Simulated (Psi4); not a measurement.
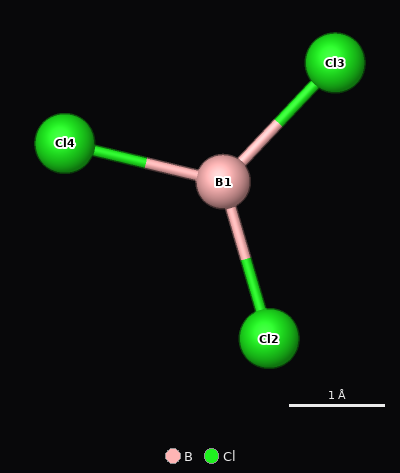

The input geometry (ball-and-stick view, seen on its broad side; atoms are numbered from 1 in the order of the input). Bond lengths as drawn: B–Cl 1.72 Å.

# BCl₃: single-point calculation

System: BCl₃.
Method: HF/pcseg-2, UHF (Psi4 1.11).

The geometry comes from this level: GFN2-xTB.

Input file (calc.py):
```python
import psi4

psi4.set_memory(1600000000)
psi4.set_num_threads(1)
psi4.set_output_file('bcl3.out', False)

with open('bcl3.xyz') as f:
    atoms = ''.join(f.readlines()[2:])
geom = psi4.geometry('0 1\n' + atoms + 'symmetry c1')

psi4.set_options({
    'basis': 'pcseg-2',
    'reference': 'uhf',
    'scf_type': 'df',
})

E = psi4.energy('hf')
print(f'hf energy: {E:.10f} Eh')
```

File bcl3.xyz:
```
4
BCl3
B      0.000530     0.000400     0.004030
Cl     1.722160    -0.027500     0.011870
Cl    -0.837250     1.505610    -0.018540
Cl    -0.885440    -1.478510     0.002640
```

Launch command:
```bash
python calc.py
```

What the program printed:
```
Psi4 1.11 release

   => Loading Basis Set <=

    Name: PCSEG-2
    Role: ORBITAL
    Keyword: BASIS

         ---------------------------------------------------------
                                   SCF
                              UHF Reference
                        1 Threads,   1525 MiB Core
         ---------------------------------------------------------

  ==> Geometry <==

    Molecular point group: c1
    Full point group: C1

    Geometry (in Angstrom), charge = 0, multiplicity = 1:

       Center              X                  Y                   Z               Mass
    ------------   -----------------  -----------------  -----------------  -----------------
         B            0.000639549804     0.000482679097     0.004862991904    11.009305360000
         CL           1.722269549804    -0.027417320903     0.012702991904    34.968852682000
         CL          -0.837140450196     1.505692679097    -0.017707008096    34.968852682000
         CL          -0.885330450196    -1.478427320903     0.003472991904    34.968852682000

  Running in c1 symmetry.

  Rotational constants: A =      0.10831  B =      0.10823  C =      0.05414 [cm^-1]
  Rotational constants: A =   3247.12328  B =   3244.67365  C =   1622.95200 [MHz]
  Nuclear repulsion =  232.068676989029029

  Charge       = 0
  Multiplicity = 1
  Electrons    = 56
  Nalpha       = 28
  Nbeta        = 28

  ==> Algorithm <==

  SCF Algorithm Type is DF.
  DIIS enabled.
  MOM disabled.
  Fractional occupation disabled.
  Guess Type is SAD.
  Energy threshold   = 1.00e-06
  Density threshold  = 1.00e-06
  Integral threshold = 1.00e-12

  ==> Primary Basis <==

  Basis Set: PCSEG-2
    Blend: PCSEG-2
    Number of shells: 46
    Number of basis functions: 132
    Number of Cartesian functions: 152
    Spherical Harmonics?: true
    Max angular momentum: 3

   => Loading Basis Set <=

    Name: (PCSEG-2 AUX)
    Role: JKFIT
    Keyword: DF_BASIS_SCF

  ==> Integral Setup <==

  DFHelper Memory: AOs need 0.062 GiB; user supplied 1.118 GiB.
  SCF_SUBTYPE=INCORE selected. In-core MEM_DF algorithm will be used.
  Using in-core AOs.

  ==> MemDFJK: Density-Fitted J/K Matrices <==

    J tasked:                   Yes
    K tasked:                   Yes
    wK tasked:                   No
    Memory [MiB]:              1144
    Algorithm:                 Core
    Schwarz Cutoff:           1E-12
    Mask sparsity (%):       4.4651
    Fitting Condition:        1E-10

   => Auxiliary Basis Set <=

  Basis Set: (PCSEG-2 AUX)
    Blend: DEF2-UNIVERSAL-JKFIT
    Number of shells: 139
    Number of basis functions: 459
    Number of Cartesian functions: 554
    Spherical Harmonics?: true
    Max angular momentum: 4

  Minimum eigenvalue in the overlap matrix is 5.0284327812E-03.
  Reciprocal condition number of the overlap matrix is 9.8798073259E-04.
    Using symmetric orthogonalization.

  ==> Pre-Iterations <==

  SCF Guess: Superposition of Atomic Densities via on-the-fly atomic UHF (no occupation information).

   -------------------------
    Irrep   Nso     Nmo
   -------------------------
     A        132     132
   -------------------------
    Total     132     132
   -------------------------

  ==> Iterations <==

                           Total Energy        Delta E     RMS |[F,P]|

   @DF-UHF iter SAD: -1403.21030625108870   -1.40321e+03   0.00000e+00
   @DF-UHF iter   1: -1403.32218441899295   -1.11878e-01   1.84050e-03 DIIS/ADIIS
   @DF-UHF iter   2: -1403.34671816660307   -2.45337e-02   7.81893e-04 DIIS/ADIIS
   @DF-UHF iter   3: -1403.35185880321887   -5.14064e-03   2.28456e-04 DIIS/ADIIS
   @DF-UHF iter   4: -1403.35264407390468   -7.85271e-04   8.18536e-05 DIIS
   @DF-UHF iter   5: -1403.35282885153879   -1.84778e-04   1.64427e-05 DIIS
   @DF-UHF iter   6: -1403.35283552852843   -6.67699e-06   2.32321e-06 DIIS
   @DF-UHF iter   7: -1403.35283567117722   -1.42649e-07   5.94373e-07 DIIS
  Energy and wave function converged.

  ==> Post-Iterations <==

   @Spin Contamination Metric:   1.421085472E-14
   @S^2 Expected:                0.000000000E+00
   @S^2 Observed:                1.421085472E-14
   @S   Expected:                0.000000000E+00
   @S   Observed:                0.000000000E+00

    Orbital Energies [Eh]
    ---------------------

    Alpha Occupied:

       1A   -104.812077     2A   -104.811960     3A   -104.811808
       4A    -10.576556     5A    -10.576414     6A    -10.576231
       7A     -8.044996     8A     -8.044854     9A     -8.044671
      10A     -8.043788    11A     -8.043648    12A     -8.043549
      13A     -8.043468    14A     -8.043409    15A     -8.043230
      16A     -7.764642    17A     -1.187183    18A     -1.123064
      19A     -1.122710    20A     -0.708755    21A     -0.616802
      22A     -0.616672    23A     -0.561329    24A     -0.494797
      25A     -0.494773    26A     -0.485143    27A     -0.484957
      28A     -0.458149

    Alpha Virtual:

      29A      0.080739    30A      0.135320    31A      0.165218
      32A      0.182356    33A      0.182365    34A      0.211746
      35A      0.249354    36A      0.249622    37A      0.439429
      38A      0.439557    39A      0.456962    40A      0.460984
      41A      0.461177    42A      0.497946    43A      0.501949
      44A      0.501983    45A      0.559741    46A      0.615751
      47A      0.615855    48A      0.712566    49A      0.722582
      50A      0.722781    51A      0.793858    52A      0.795520
      53A      0.795657    54A      0.821331    55A      0.821617
      56A      0.876687    57A      0.888075    58A      0.904920
      59A      0.981294    60A      0.981373    61A      1.059290
      62A      1.088091    63A      1.153200    64A      1.153429
      65A      1.289536    66A      1.290170    67A      1.295518
      68A      1.303991    69A      1.304161    70A      1.606832
      71A      1.688040    72A      1.688434    73A      2.275836
      74A      2.276000    75A      2.327671    76A      2.388020
      77A      2.388187    78A      2.403144    79A      2.406928
      80A      2.417534    81A      2.417755    82A      2.421156
      83A      2.421376    84A      2.423577    85A      2.441126
      86A      2.490891    87A      2.491056    88A      2.509542
      89A      2.517323    90A      2.517629    91A      2.571299
      92A      2.631874    93A      2.649767    94A      2.649980
      95A      2.651460    96A      2.698097    97A      2.698139
      98A      2.811924    99A      2.812252   100A      2.994270
     101A      2.996950   102A      2.997291   103A      3.430734
     104A      3.431240   105A      3.589520   106A      3.590172
     107A      3.593873   108A      3.634098   109A      3.634482
     110A      3.639644   111A      3.785584   112A      3.873787
     113A      3.874452   114A      3.944570   115A      4.003128
     116A      4.003420   117A      4.004559   118A      4.004670
     119A      4.029834   120A      4.125318   121A      4.374116
     122A      4.432354   123A      4.433479   124A      4.464489
     125A      4.465706   126A      4.621749   127A      4.622975
     128A      4.646270   129A      4.776526   130A     33.146038
     131A     33.472459   132A     33.473671

    Beta Occupied:

       1A   -104.812077     2A   -104.811960     3A   -104.811808
       4A    -10.576556     5A    -10.576414     6A    -10.576231
       7A     -8.044996     8A     -8.044854     9A     -8.044671
      10A     -8.043788    11A     -8.043648    12A     -8.043549
      13A     -8.043468    14A     -8.043409    15A     -8.043230
      16A     -7.764642    17A     -1.187183    18A     -1.123064
      19A     -1.122710    20A     -0.708755    21A     -0.616802
      22A     -0.616672    23A     -0.561329    24A     -0.494797
      25A     -0.494773    26A     -0.485143    27A     -0.484957
      28A     -0.458149

    Beta Virtual:

      29A      0.080739    30A      0.135320    31A      0.165218
      32A      0.182356    33A      0.182365    34A      0.211746
      35A      0.249354    36A      0.249622    37A      0.439429
      38A      0.439557    39A      0.456962    40A      0.460984
      41A      0.461177    42A      0.497946    43A      0.501949
      44A      0.501983    45A      0.559741    46A      0.615751
      47A      0.615855    48A      0.712566    49A      0.722582
      50A      0.722781    51A      0.793858    52A      0.795520
      53A      0.795657    54A      0.821331    55A      0.821617
      56A      0.876687    57A      0.888075    58A      0.904920
      59A      0.981294    60A      0.981373    61A      1.059290
      62A      1.088091    63A      1.153200    64A      1.153429
      65A      1.289536    66A      1.290170    67A      1.295518
      68A      1.303991    69A      1.304161    70A      1.606832
      71A      1.688040    72A      1.688434    73A      2.275836
      74A      2.276000    75A      2.327671    76A      2.388020
      77A      2.388187    78A      2.403144    79A      2.406928
      80A      2.417534    81A      2.417755    82A      2.421156
      83A      2.421376    84A      2.423577    85A      2.441126
      86A      2.490891    87A      2.491056    88A      2.509542
      89A      2.517323    90A      2.517629    91A      2.571299
      92A      2.631874    93A      2.649767    94A      2.649980
      95A      2.651460    96A      2.698097    97A      2.698139
      98A      2.811924    99A      2.812252   100A      2.994270
     101A      2.996950   102A      2.997291   103A      3.430734
     104A      3.431240   105A      3.589520   106A      3.590172
     107A      3.593873   108A      3.634098   109A      3.634482
     110A      3.639644   111A      3.785584   112A      3.873787
     113A      3.874452   114A      3.944570   115A      4.003128
     116A      4.003420   117A      4.004559   118A      4.004670
     119A      4.029834   120A      4.125318   121A      4.374116
     122A      4.432354   123A      4.433479   124A      4.464489
     125A      4.465706   126A      4.621749   127A      4.622975
     128A      4.646270   129A      4.776526   130A     33.146038
     131A     33.472459   132A     33.473671

    Final Occupation by Irrep:
              A
    DOCC [    28 ]
    SOCC [     0 ]
    NA   [    28 ]
    NB   [    28 ]

  @DF-UHF Final Energy: -1403.35283567117722

   => Energetics <=

    Nuclear Repulsion Energy =            232.0686769890290293
    One-Electron Energy =               -2401.4836605317855174
    Two-Electron Energy =                 766.0621478715793273
    Total Energy =                      -1403.3528356711772176

  UHF NO Occupations:
  HONO-2 :   26  A 2.0000000
  HONO-1 :   27  A 2.0000000
  HONO-0 :   28  A 2.0000000
  LUNO+0 :   29  A 0.0000000
  LUNO+1 :   30  A 0.0000000
  LUNO+2 :   31  A 0.0000000
  LUNO+3 :   32  A 0.0000000

Computation Completed

Properties will be evaluated at   0.000000,   0.000000,   0.000000 [a0]

Properties computed using the SCF density matrix

 Multipole Moments:

 ------------------------------------------------------------------------------------
     Multipole            Electronic (a.u.)      Nuclear  (a.u.)        Total (a.u.)
 ------------------------------------------------------------------------------------

 L = 1.  Multiply by 2.5417464519 to convert [e a0] to [Debye]
 Dipole X            :          0.0039983           -0.0004256            0.0035727
 Dipole Y            :          0.0027078           -0.0003212            0.0023866
 Dipole Z            :          0.0072098           -0.0032361            0.0039737
 Magnitude           :                                                    0.0058524

 ------------------------------------------------------------------------------------

	total time  =          1 seconds =       0.02 minutes
```

Standard output:
```
hf energy: -1403.3528356712 Eh
```

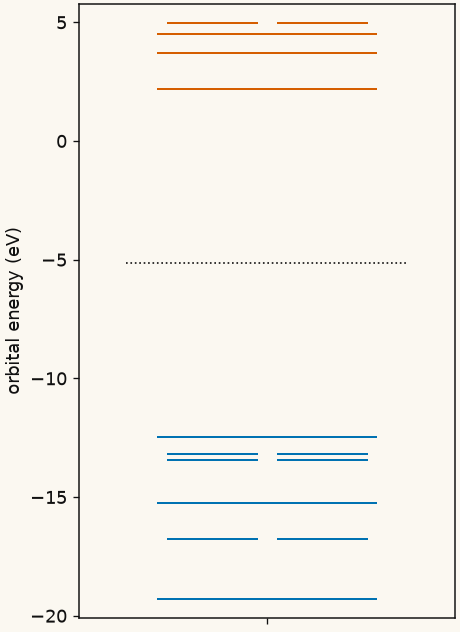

Orbital energies near the frontier; the dotted line parts filled from empty levels, and levels within 0.02 eV of each other stand side by side. Highest filled −12.47 eV, lowest empty 2.20 eV, 14.67 eV apart.

Summary:

- outcome: converged
- total energy: −1403.352836 hartree
- basis functions: 132
- HOMO: −12.47 eV
- LUMO: 2.20 eV
- dipole moment: 0.01 D
- hardware: 1 thread of Intel Xeon (Granite Rapids), 16 GiB of memory available, shared host
- wall time: 1.7 s
- peak memory: 0.27 GiB
